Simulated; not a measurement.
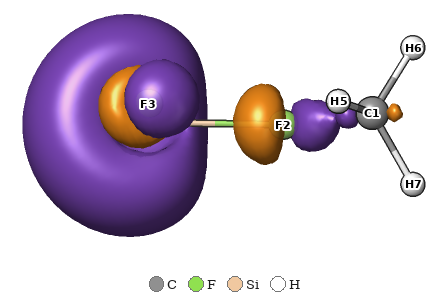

CH$_{3}$F$_{2}$Si (charge +1). The HOMO at ±0.15 Å⁻³ᐟ² (orange and purple are the two phases), seen from one side.

Geometry: B3LYP/6-31G*.

These are results of isolated molecule in a Gaussian basis; Kohn-Sham density functional theory, functional PBE0, not measurements.

```xyz
7

C     1.1062    0.3900   -0.7379
F     1.5488   -0.8022    0.1035
F    -0.4841   -0.7999    1.5918
Si    0.7970   -1.7402    1.5713
H     0.1463    0.6918   -0.3282
H     1.0582   -0.0195   -1.7434
H     1.9062    1.1101   -0.5884
```

Question: What is the character of this orbital?

Answer: Its weight (Hirshfeld) is mainly on Si4 (about 80 %), F3 (about 10 %) and F2 (about 5 %). Its energy is −15.09 eV.

Cost: the run behind this (7 atoms in its input) took 12 s of wall time on one thread of Arm Neoverse N1. The host was shared with other jobs. The program was a development build.
